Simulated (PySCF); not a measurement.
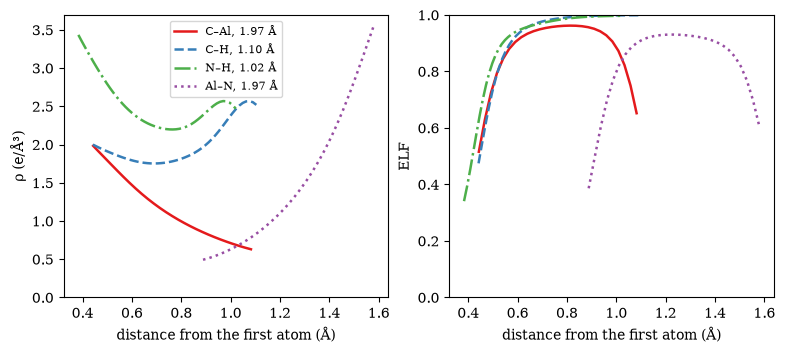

*C₄H₁₆Al₂N₂. Electron density and electron localisation function along straight lines between neighbouring atoms. The curves leave out the atomic cores.*

Geometry: PBE0-D3(BJ)/def2-SVP.

The calculation used PySCF, PBE0/pcSseg-1 Al:pcSseg-2, SCF density, gas phase, non-relativistic.

Input

```
{"job": {"kind": "nmr", "xc": "PBE0", "basis": {"default": "pcSseg-1", "Al": "pcSseg-2"}}, "charge": 0, "multiplicity": 1}
Al     1.334248    -0.338533    -0.337822
C      2.740794     0.952885     0.134793
C      1.665676    -2.056495    -1.238179
N      0.140666    -0.612890     1.210740
Al    -1.349511     0.335225     0.331999
C     -2.772027    -0.942808    -0.129368
C     -1.657021     2.058266     1.230746
N     -0.160310     0.598858    -1.221103
H      3.476436     0.521865     0.835804
H      3.311915     1.285201    -0.749448
H      2.334520     1.860843     0.614116
H      2.172343    -1.924088    -2.209707
H      2.312246    -2.719384    -0.636808
H      0.733005    -2.613664    -1.436568
H     -0.048367    -1.590999     1.430768
H      0.469369    -0.181863     2.075075
H     -2.379038    -1.848740    -0.623745
H     -3.517958    -0.502399    -0.813361
H     -3.327588    -1.280614     0.762517
H     -2.315697     2.719517     0.641590
H     -2.141968     1.930524     2.213962
H     -0.719177     2.614483     1.406361
H      0.026287     1.575308    -1.450415
H     -0.486523     0.159003    -2.081976
```

Launched as:

```sh
OMP_NUM_THREADS=2 python probes_run.py task.json out
```

Compare the contacts.

C–Al (1.97 Å): ρ is about 0.73 e/Å³ halfway; the ELF peaks at about 0.95 between the atoms: a shared but strongly polarised pair.
C–H (1.10 Å): ρ at the midpoint is about 1.8 e/Å³; the ELF climbs to about 1 towards the hydrogen, as it does in any bond to H; an ordinary covalent bond to hydrogen.
N–H (1.02 Å): ρ at the midpoint is about 2.7 e/Å³; the ELF climbs to about 1 towards the hydrogen; a covalent bond by its length.
Al–N (1.97 Å): the density is about 0.61 e/Å³ at the midpoint; the ELF peaks at about 0.95 in the valence shell of N, 0.7 Å from its nucleus, and is about 0.75 at the midpoint.

Run time: the PBE0/pcSseg-1 Al:pcSseg-2 NMR shielding run behind this (24 atoms in its input) took 37 s (wall time) on 2 threads of AMD EPYC 9R45, with a peak memory of 2.1 GiB. The host was shared with other jobs, which can slow a run.
